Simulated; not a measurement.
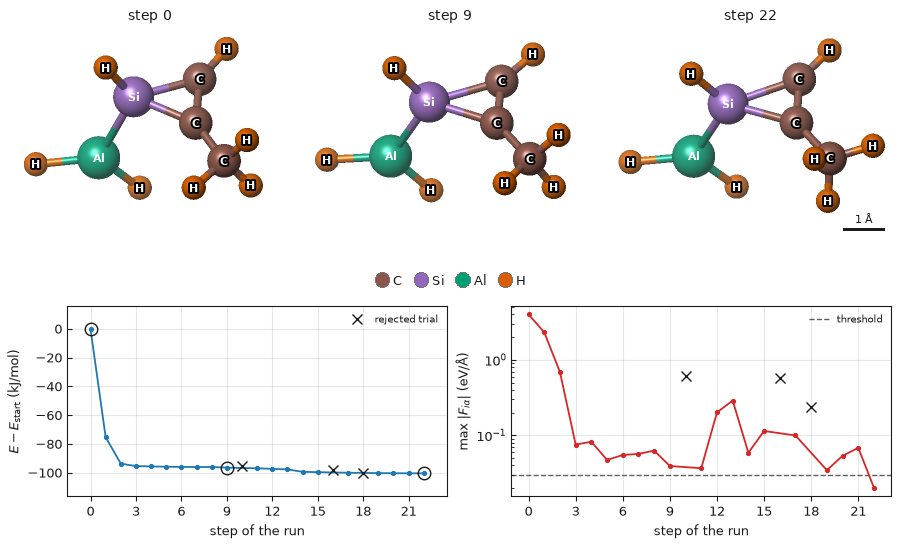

Frames of a relaxation of C₃H₇AlSi (coarse preliminary run), marked on the history of the run. The picture is a ball-and-stick view, seen from a free direction.

The start comes from a force field.

Theory: RKS PBE-D4/def2-SVP.

Input
```yaml
crystal:
  periodic: [false, false, false]
  atoms:
    - {symbol: C, position_ang: [-1.514300, 0.813000, 1.025100]}
    - {symbol: C, position_ang: [-0.167800, 0.453400, 0.698200]}
    - {symbol: C, position_ang: [1.059100, -0.100700, 1.158700]}
    - {symbol: Si, position_ang: [1.151100, 0.349500, -0.499200]}
    - {symbol: Al, position_ang: [0.697600, -1.471000, -1.985600]}
    - {symbol: H, position_ang: [-1.555200, 1.651700, 1.802700]}
    - {symbol: H, position_ang: [-2.019600, 1.265100, 0.104600]}
    - {symbol: H, position_ang: [-2.090800, -0.009600, 1.363000]}
    - {symbol: H, position_ang: [1.663500, -0.498900, 2.040600]}
    - {symbol: H, position_ang: [1.677200, 1.644600, -0.792200]}
    - {symbol: H, position_ang: [0.034300, -2.813800, -1.396700]}
    - {symbol: H, position_ang: [1.141900, -1.338500, -3.485300]}
basis:
  gaussian: {orbitals: def2-SVP}
hamiltonian: {xc: pbe, dispersion: d4}
relax: {f_tol: 0.03, max_steps: 200}
```

Run as
```bash
dft run in.yaml --threads 4 --pin off --events-out ev --progress --plain --max-ram 10444MiB
```

> Describe the path.

H7 moves most after the best rigid fit: 1.07 Å. Largest moves by element: H 1.07 Å, Al 0.26 Å, Si 0.23 Å, C 0.20 Å. Some distances before and after: C3–Si4 1.720 → 1.872 Å, C2–Si4 1.784 → 1.889 Å, C2–C3 1.423 → 1.330 Å, Si4–H10 1.428 → 1.512 Å. Among the angles between lasting bonds that change: C2–Si4–Al5 108.7° → 117.7°, C2–C3–H9 147.5° → 139.1°, Al5–Si4–H10 129.2° → 121.9°. Among other motions, torsion angles change about C1–C2 by about 60°. After 19 accepted moves (22 points after the start) the energy has fallen by 100.4 kJ/mol. The largest force component goes from 4 to 0.02 eV/Å. The line search rejected the trial steps at points 10, 16, 18 of the run, counted from 0. Cost: 29 s on 4 threads of Arm Neoverse V1 (shared host). From step 0 to 9: H12 moves most (0.41 Å), energy −96.4 kJ/mol. From step 9 to 22: H atoms move most (0.76 Å), energy −3.97 kJ/mol.
